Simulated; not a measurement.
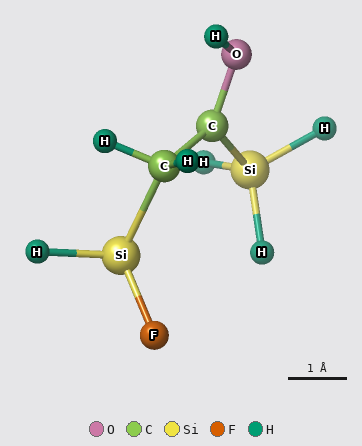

*The starting structure (ball-and-stick view, seen at a tilt).*

Bond lengths as drawn: C–C 1.46 Å, C–H 1.11 to 1.12 Å, C–O 1.33 Å, C–Si 1.90 to 1.94 Å, F–Si 1.65 Å, H–O 0.97 Å and H–Si 1.49 to 1.52 Å.

**Molecular dynamics, with input and output: C$_{2}$H$_{7}$FOSi$_{2}$ (part 1 of 3)**

C$_{2}$H$_{7}$FOSi$_{2}$, computed with RKS B3LYP/def2-SVP.

It belongs to a series of runs on one base structure; here: dynamics from the highest image of the converged band.

### Input file
```yaml
crystal:
  periodic: [false, false, false]
  atoms:
    - { symbol: O, position_ang: [-0.147831, -1.895577, -1.138738] }
    - { symbol: C, position_ang: [0.003492, -0.795552, -0.40535] }
    - { symbol: Si, position_ang: [1.019663, -1.021353, 1.183313] }
    - { symbol: C, position_ang: [-0.520143, 0.479223, -0.893739] }
    - { symbol: Si, position_ang: [-0.496223, 1.705124, 0.614808] }
    - { symbol: F, position_ang: [0.561864, 2.935933, 0.315164] }
    - { symbol: H, position_ang: [-0.65136, -1.696126, -1.948154] }
    - { symbol: H, position_ang: [1.905702, -2.196449, 0.892932] }
    - { symbol: H, position_ang: [0.318074, -1.333159, 2.457288] }
    - { symbol: H, position_ang: [1.784747, 0.256058, 1.27511] }
    - { symbol: H, position_ang: [-1.636184, 0.509925, -0.868346] }
    - { symbol: H, position_ang: [-0.257283, 0.666555, -1.959592] }
    - { symbol: H, position_ang: [-1.86382, 2.3507, 0.490302] }
basis:
  gaussian: { orbitals: def2-SVP }
hamiltonian:
  xc: b3lyp
md:
  timestep: 0.5
  n_steps: 200
  ensemble: nve
  temperature: 300.0
  initial_velocities: maxwell_boltzmann
  seed: 3824
```

Machine: 2 threads of AMD EPYC (Zen 5), 16 GiB of memory available, shared host.

Command:
```bash
dft run input.yaml --threads 2 --pin off --max-ram 3072MiB --backend cpu --events-out ev --progress --plain --runs-dir out
```

### What the program printed
```
Engine: dft, x86_64-unknown-linux-gnu
Functional definition: B3LYP
  parameter a0 = 0.2
  parameter ax = 0.72
  parameter ac = 0.81
  exchange = (1 - a0 - ax)*slater_x + ax*b88_x + a0*exact_x
  correlation = (1 - ac)*vwn_rpa_c + ac*lyp_c
1341 factors; integrals over basis functions are off by at most 4.5e-4 eV
mean field evaluation 1: about -22685.8749 eV, gradient 6.5e1 eV
mean field evaluation 2: about -22663.7739 eV, gradient 1.1e2 eV
mean field evaluation 4: about -22694.5787 eV, gradient 2.2e1 eV
mean field evaluation 8: about -22696.1642 eV, gradient 4.0e-1 eV
mean field evaluation 16: about -22696.1782 eV, gradient 3.9e-4 eV
mean field -22696.17821031 eV, -834.0691652068 hartree, gradient 6.2e-5 eV, S^2 0.000000; 0 other end points of the search recorded, 0 dependent functions left out
the calculation of the forces begins
reference -22696.17849187 eV, -834.0691755540 hartree; 32, 32 occupied and 95, 95 virtual orbitals, 1341 factors
md step     0: t =     0.00 fs  T =   300.0 K  F+E_penalty+E_count = -22696.17821031 eV  E_kin = 0.426558 eV  conserved = -22695.75165231 eV  (30 SCF iters)
these checks for a lower state are left out or cut short: starts, cluster_reference, orbital_swaps, neighbouring_geometries, increment
1341 factors; integrals over basis functions are off by at most 4.5e-4 eV
mean field -22696.16425989 eV, -834.0686525383 hartree, gradient 6.4e-5 eV, S^2 0.000000; 0 other end points of the search recorded, 0 dependent functions left out
the calculation of the forces begins
reference -22696.16454202 eV, -834.0686629065 hartree; 32, 32 occupied and 95, 95 virtual orbitals, 1341 factors
md step     1: t =     0.50 fs  T =   290.3 K  F+E_penalty+E_count = -22696.16425989 eV  E_kin = 0.412798 eV  conserved = -22695.75146236 eV  (29 SCF iters)
[... from here on the SCF iterations and repeated set-up lines of each step are left out, up to the last step ...]
md step     2: t =     1.00 fs  T =   263.5 K  F+E_penalty+E_count = -22696.12555744 eV  E_kin = 0.374663 eV  conserved = -22695.75089431 eV  (29 SCF iters)
md step     3: t =     1.50 fs  T =   225.8 K  F+E_penalty+E_count = -22696.07108452 eV  E_kin = 0.320990 eV  conserved = -22695.75009405 eV  (30 SCF iters)
md step     4: t =     2.00 fs  T =   185.7 K  F+E_penalty+E_count = -22696.01338571 eV  E_kin = 0.264082 eV  conserved = -22695.74930393 eV  (30 SCF iters)
md step     5: t =     2.50 fs  T =   151.9 K  F+E_penalty+E_count = -22695.96477769 eV  E_kin = 0.215995 eV  conserved = -22695.74878312 eV  (31 SCF iters)
md step     6: t =     3.00 fs  T =   129.9 K  F+E_penalty+E_count = -22695.93338349 eV  E_kin = 0.184699 eV  conserved = -22695.74868406 eV  (31 SCF iters)
md step     7: t =     3.50 fs  T =   120.9 K  F+E_penalty+E_count = -22695.92081070 eV  E_kin = 0.171838 eV  conserved = -22695.74897312 eV  (31 SCF iters)
md step     8: t =     4.00 fs  T =   121.8 K  F+E_penalty+E_count = -22695.92263599 eV  E_kin = 0.173178 eV  conserved = -22695.74945794 eV  (30 SCF iters)
md step     9: t =     4.50 fs  T =   127.6 K  F+E_penalty+E_count = -22695.93129551 eV  E_kin = 0.181394 eV  conserved = -22695.74990165 eV  (30 SCF iters)
md step    10: t =     5.00 fs  T =   133.3 K  F+E_penalty+E_count = -22695.93970535 eV  E_kin = 0.189566 eV  conserved = -22695.75013922 eV  (31 SCF iters)
md step    11: t =     5.50 fs  T =   136.2 K  F+E_penalty+E_count = -22695.94385998 eV  E_kin = 0.193728 eV  conserved = -22695.75013185 eV  (30 SCF iters)
md step    12: t =     6.00 fs  T =   136.1 K  F+E_penalty+E_count = -22695.94353104 eV  E_kin = 0.193577 eV  conserved = -22695.74995386 eV  (30 SCF iters)
md step    13: t =     6.50 fs  T =   134.7 K  F+E_penalty+E_count = -22695.94120528 eV  E_kin = 0.191467 eV  conserved = -22695.74973826 eV  (30 SCF iters)
md step    14: t =     7.00 fs  T =   134.0 K  F+E_penalty+E_count = -22695.94007632 eV  E_kin = 0.190467 eV  conserved = -22695.74960958 eV  (30 SCF iters)
md step    15: t =     7.50 fs  T =   135.4 K  F+E_penalty+E_count = -22695.94215033 eV  E_kin = 0.192527 eV  conserved = -22695.74962345 eV  (30 SCF iters)
md step    16: t =     8.00 fs  T =   139.0 K  F+E_penalty+E_count = -22695.94734976 eV  E_kin = 0.197597 eV  conserved = -22695.74975230 eV  (30 SCF iters)
md step    17: t =     8.50 fs  T =   143.4 K  F+E_penalty+E_count = -22695.95386654 eV  E_kin = 0.203947 eV  conserved = -22695.74991987 eV  (31 SCF iters)
md step    18: t =     9.00 fs  T =   147.2 K  F+E_penalty+E_count = -22695.95930004 eV  E_kin = 0.209252 eV  conserved = -22695.75004756 eV  (30 SCF iters)
md step    19: t =     9.50 fs  T =   148.9 K  F+E_penalty+E_count = -22695.96182486 eV  E_kin = 0.211728 eV  conserved = -22695.75009672 eV  (30 SCF iters)
md step    20: t =    10.00 fs  T =   148.2 K  F+E_penalty+E_count = -22695.96080394 eV  E_kin = 0.210731 eV  conserved = -22695.75007344 eV  (30 SCF iters)
md step    21: t =    10.50 fs  T =   145.4 K  F+E_penalty+E_count = -22695.95674000 eV  E_kin = 0.206731 eV  conserved = -22695.75000860 eV  (29 SCF iters)
md step    22: t =    11.00 fs  T =   141.3 K  F+E_penalty+E_count = -22695.95082386 eV  E_kin = 0.200890 eV  conserved = -22695.74993353 eV  (29 SCF iters)
md step    23: t =    11.50 fs  T =   136.9 K  F+E_penalty+E_count = -22695.94446528 eV  E_kin = 0.194606 eV  conserved = -22695.74985932 eV  (29 SCF iters)
md step    24: t =    12.00 fs  T =   133.2 K  F+E_penalty+E_count = -22695.93911161 eV  E_kin = 0.189338 eV  conserved = -22695.74977346 eV  (28 SCF iters)
md step    25: t =    12.50 fs  T =   131.3 K  F+E_penalty+E_count = -22695.93638308 eV  E_kin = 0.186720 eV  conserved = -22695.74966262 eV  (29 SCF iters)
md step    26: t =    13.00 fs  T =   132.7 K  F+E_penalty+E_count = -22695.93819227 eV  E_kin = 0.188645 eV  conserved = -22695.74954766 eV  (29 SCF iters)
md step    27: t =    13.50 fs  T =   138.5 K  F+E_penalty+E_count = -22695.94635931 eV  E_kin = 0.196863 eV  conserved = -22695.74949669 eV  (29 SCF iters)
md step    28: t =    14.00 fs  T =   149.1 K  F+E_penalty+E_count = -22695.96156970 eV  E_kin = 0.211982 eV  conserved = -22695.74958815 eV  (29 SCF iters)
md step    29: t =    14.50 fs  T =   163.4 K  F+E_penalty+E_count = -22695.98222889 eV  E_kin = 0.232383 eV  conserved = -22695.74984566 eV  (28 SCF iters)
md step    30: t =    15.00 fs  T =   178.6 K  F+E_penalty+E_count = -22696.00416103 eV  E_kin = 0.253960 eV  conserved = -22695.75020073 eV  (28 SCF iters)
md step    31: t =    15.50 fs  T =   190.7 K  F+E_penalty+E_count = -22696.02164045 eV  E_kin = 0.271110 eV  conserved = -22695.75052997 eV  (28 SCF iters)
md step    32: t =    16.00 fs  T =   195.9 K  F+E_penalty+E_count = -22696.02925160 eV  E_kin = 0.278527 eV  conserved = -22695.75072483 eV  (29 SCF iters)
md step    33: t =    16.50 fs  T =   191.9 K  F+E_penalty+E_count = -22696.02359061 eV  E_kin = 0.272861 eV  conserved = -22695.75072946 eV  (28 SCF iters)
md step    34: t =    17.00 fs  T =   178.4 K  F+E_penalty+E_count = -22696.00419350 eV  E_kin = 0.253652 eV  conserved = -22695.75054116 eV  (29 SCF iters)
md step    35: t =    17.50 fs  T =   157.2 K  F+E_penalty+E_count = -22695.97365202 eV  E_kin = 0.223456 eV  conserved = -22695.75019589 eV  (28 SCF iters)
md step    36: t =    18.00 fs  T =   131.8 K  F+E_penalty+E_count = -22695.93711146 eV  E_kin = 0.187355 eV  conserved = -22695.74975660 eV  (28 SCF iters)
md step    37: t =    18.50 fs  T =   106.9 K  F+E_penalty+E_count = -22695.90130115 eV  E_kin = 0.151996 eV  conserved = -22695.74930474 eV  (29 SCF iters)
md step    38: t =    19.00 fs  T =    87.4 K  F+E_penalty+E_count = -22695.87324000 eV  E_kin = 0.124313 eV  conserved = -22695.74892689 eV  (29 SCF iters)
md step    39: t =    19.50 fs  T =    77.5 K  F+E_penalty+E_count = -22695.85884632 eV  E_kin = 0.110149 eV  conserved = -22695.74869758 eV  (26 SCF iters)
md step    40: t =    20.00 fs  T =    79.5 K  F+E_penalty+E_count = -22695.86172600 eV  E_kin = 0.113060 eV  conserved = -22695.74866642 eV  (26 SCF iters)
md step    41: t =    20.50 fs  T =    93.9 K  F+E_penalty+E_count = -22695.88235533 eV  E_kin = 0.133503 eV  conserved = -22695.74885189 eV  (30 SCF iters)
md step    42: t =    21.00 fs  T =   118.5 K  F+E_penalty+E_count = -22695.91778095 eV  E_kin = 0.168544 eV  conserved = -22695.74923742 eV  (29 SCF iters)
md step    43: t =    21.50 fs  T =   149.2 K  F+E_penalty+E_count = -22695.96190703 eV  E_kin = 0.212139 eV  conserved = -22695.74976824 eV  (29 SCF iters)
md step    44: t =    22.00 fs  T =   180.1 K  F+E_penalty+E_count = -22696.00641688 eV  E_kin = 0.256068 eV  conserved = -22695.75034855 eV  (29 SCF iters)
md step    45: t =    22.50 fs  T =   205.0 K  F+E_penalty+E_count = -22696.04234058 eV  E_kin = 0.291491 eV  conserved = -22695.75084968 eV  (28 SCF iters)
md step    46: t =    23.00 fs  T =   218.7 K  F+E_penalty+E_count = -22696.06212500 eV  E_kin = 0.310995 eV  conserved = -22695.75113025 eV  (29 SCF iters)
md step    47: t =    23.50 fs  T =   218.5 K  F+E_penalty+E_count = -22696.06180678 eV  E_kin = 0.310720 eV  conserved = -22695.75108693 eV  (29 SCF iters)
md step    48: t =    24.00 fs  T =   205.2 K  F+E_penalty+E_count = -22696.04253547 eV  E_kin = 0.291824 eV  conserved = -22695.75071104 eV  (29 SCF iters)
md step    49: t =    24.50 fs  T =   183.2 K  F+E_penalty+E_count = -22696.01059584 eV  E_kin = 0.260474 eV  conserved = -22695.75012145 eV  (31 SCF iters)
md step    50: t =    25.00 fs  T =   158.9 K  F+E_penalty+E_count = -22695.97548651 eV  E_kin = 0.225953 eV  conserved = -22695.74953384 eV  (30 SCF iters)
md step    51: t =    25.50 fs  T =   138.8 K  F+E_penalty+E_count = -22695.94657903 eV  E_kin = 0.197417 eV  conserved = -22695.74916201 eV  (30 SCF iters)
md step    52: t =    26.00 fs  T =   127.1 K  F+E_penalty+E_count = -22695.92985353 eV  E_kin = 0.180745 eV  conserved = -22695.74910895 eV  (29 SCF iters)
md step    53: t =    26.50 fs  T =   124.5 K  F+E_penalty+E_count = -22695.92633020 eV  E_kin = 0.177008 eV  conserved = -22695.74932179 eV  (29 SCF iters)
md step    54: t =    27.00 fs  T =   128.8 K  F+E_penalty+E_count = -22695.93282565 eV  E_kin = 0.183178 eV  conserved = -22695.74964761 eV  (29 SCF iters)
md step    55: t =    27.50 fs  T =   136.7 K  F+E_penalty+E_count = -22695.94424838 eV  E_kin = 0.194316 eV  conserved = -22695.74993220 eV  (29 SCF iters)
md step    56: t =    28.00 fs  T =   144.8 K  F+E_penalty+E_count = -22695.95597320 eV  E_kin = 0.205883 eV  conserved = -22695.75009053 eV  (29 SCF iters)
md step    57: t =    28.50 fs  T =   151.3 K  F+E_penalty+E_count = -22695.96521756 eV  E_kin = 0.215100 eV  conserved = -22695.75011720 eV  (30 SCF iters)
md step    58: t =    29.00 fs  T =   155.5 K  F+E_penalty+E_count = -22695.97121239 eV  E_kin = 0.221157 eV  conserved = -22695.75005578 eV  (30 SCF iters)
md step    59: t =    29.50 fs  T =   158.0 K  F+E_penalty+E_count = -22695.97458610 eV  E_kin = 0.224624 eV  conserved = -22695.74996251 eV  (30 SCF iters)
md step    60: t =    30.00 fs  T =   159.4 K  F+E_penalty+E_count = -22695.97651628 eV  E_kin = 0.226636 eV  conserved = -22695.74988046 eV  (30 SCF iters)
md step    61: t =    30.50 fs  T =   160.5 K  F+E_penalty+E_count = -22695.97805294 eV  E_kin = 0.228222 eV  conserved = -22695.74983127 eV  (30 SCF iters)
md step    62: t =    31.00 fs  T =   161.7 K  F+E_penalty+E_count = -22695.97978389 eV  E_kin = 0.229971 eV  conserved = -22695.74981326 eV  (30 SCF iters)
md step    63: t =    31.50 fs  T =   163.2 K  F+E_penalty+E_count = -22695.98185122 eV  E_kin = 0.232041 eV  conserved = -22695.74980984 eV  (31 SCF iters)
md step    64: t =    32.00 fs  T =   164.8 K  F+E_penalty+E_count = -22695.98418824 eV  E_kin = 0.234384 eV  conserved = -22695.74980461 eV  (30 SCF iters)
md step    65: t =    32.50 fs  T =   166.7 K  F+E_penalty+E_count = -22695.98675477 eV  E_kin = 0.236955 eV  conserved = -22695.74979935 eV  (29 SCF iters)
md step    66: t =    33.00 fs  T =   168.6 K  F+E_penalty+E_count = -22695.98952706 eV  E_kin = 0.239711 eV  conserved = -22695.74981594 eV  (28 SCF iters)
md step    67: t =    33.50 fs  T =   170.4 K  F+E_penalty+E_count = -22695.99216816 eV  E_kin = 0.242283 eV  conserved = -22695.74988511 eV  (28 SCF iters)
md step    68: t =    34.00 fs  T =   171.3 K  F+E_penalty+E_count = -22695.99359881 eV  E_kin = 0.243588 eV  conserved = -22695.75001039 eV  (28 SCF iters)
md step    69: t =    34.50 fs  T =   170.1 K  F+E_penalty+E_count = -22695.99198887 eV  E_kin = 0.241848 eV  conserved = -22695.75014049 eV  (29 SCF iters)
md step    70: t =    35.00 fs  T =   165.5 K  F+E_penalty+E_count = -22695.98556094 eV  E_kin = 0.235381 eV  conserved = -22695.75017950 eV  (28 SCF iters)
md step    71: t =    35.50 fs  T =   157.5 K  F+E_penalty+E_count = -22695.97399887 eV  E_kin = 0.223949 eV  conserved = -22695.75004949 eV  (28 SCF iters)
md step    72: t =    36.00 fs  T =   147.6 K  F+E_penalty+E_count = -22695.95955513 eV  E_kin = 0.209796 eV  conserved = -22695.74975936 eV  (29 SCF iters)
md step    73: t =    36.50 fs  T =   138.8 K  F+E_penalty+E_count = -22695.94684858 eV  E_kin = 0.197421 eV  conserved = -22695.74942783 eV  (29 SCF iters)
md step    74: t =    37.00 fs  T =   134.9 K  F+E_penalty+E_count = -22695.94103712 eV  E_kin = 0.191806 eV  conserved = -22695.74923134 eV  (29 SCF iters)
md step    75: t =    37.50 fs  T =   137.7 K  F+E_penalty+E_count = -22695.94515897 eV  E_kin = 0.195856 eV  conserved = -22695.74930283 eV  (29 SCF iters)
md step    76: t =    38.00 fs  T =   146.7 K  F+E_penalty+E_count = -22695.95815889 eV  E_kin = 0.208516 eV  conserved = -22695.74964255 eV  (29 SCF iters)
md step    77: t =    38.50 fs  T =   158.1 K  F+E_penalty+E_count = -22695.97486775 eV  E_kin = 0.224751 eV  conserved = -22695.75011657 eV  (29 SCF iters)
md step    78: t =    39.00 fs  T =   167.0 K  F+E_penalty+E_count = -22695.98800898 eV  E_kin = 0.237478 eV  conserved = -22695.75053130 eV  (29 SCF iters)
md step    79: t =    39.50 fs  T =   169.1 K  F+E_penalty+E_count = -22695.99113491 eV  E_kin = 0.240403 eV  conserved = -22695.75073141 eV  (29 SCF iters)
md step    80: t =    40.00 fs  T =   162.0 K  F+E_penalty+E_count = -22695.98105221 eV  E_kin = 0.230399 eV  conserved = -22695.75065328 eV  (29 SCF iters)
md step    81: t =    40.50 fs  T =   146.7 K  F+E_penalty+E_count = -22695.95887514 eV  E_kin = 0.208548 eV  conserved = -22695.75032690 eV  (29 SCF iters)
md step    82: t =    41.00 fs  T =   126.4 K  F+E_penalty+E_count = -22695.92962952 eV  E_kin = 0.179782 eV  conserved = -22695.74984729 eV  (29 SCF iters)
md step    83: t =    41.50 fs  T =   106.5 K  F+E_penalty+E_count = -22695.90079899 eV  E_kin = 0.151455 eV  conserved = -22695.74934389 eV  (31 SCF iters)
md step    84: t =    42.00 fs  T =    92.4 K  F+E_penalty+E_count = -22695.88028823 eV  E_kin = 0.131336 eV  conserved = -22695.74895217 eV  (29 SCF iters)
md step    85: t =    42.50 fs  T =    88.3 K  F+E_penalty+E_count = -22695.87426987 eV  E_kin = 0.125487 eV  conserved = -22695.74878295 eV  (29 SCF iters)
md step    86: t =    43.00 fs  T =    96.0 K  F+E_penalty+E_count = -22695.88543687 eV  E_kin = 0.136553 eV  conserved = -22695.74888423 eV  (26 SCF iters)
md step    87: t =    43.50 fs  T =   114.6 K  F+E_penalty+E_count = -22695.91222774 eV  E_kin = 0.163007 eV  conserved = -22695.74922123 eV  (29 SCF iters)
md step    88: t =    44.00 fs  T =   140.4 K  F+E_penalty+E_count = -22695.94933819 eV  E_kin = 0.199647 eV  conserved = -22695.74969129 eV  (29 SCF iters)
md step    89: t =    44.50 fs  T =   168.2 K  F+E_penalty+E_count = -22695.98930501 eV  E_kin = 0.239137 eV  conserved = -22695.75016769 eV  (29 SCF iters)
```

The B3LYP/def2-SVP dynamics run behind this (13 atoms in its input) took 4.5 min (wall time) on 2 threads of AMD EPYC 9R45 (Zen 5). The machine was shared with other jobs. The program was a development build.
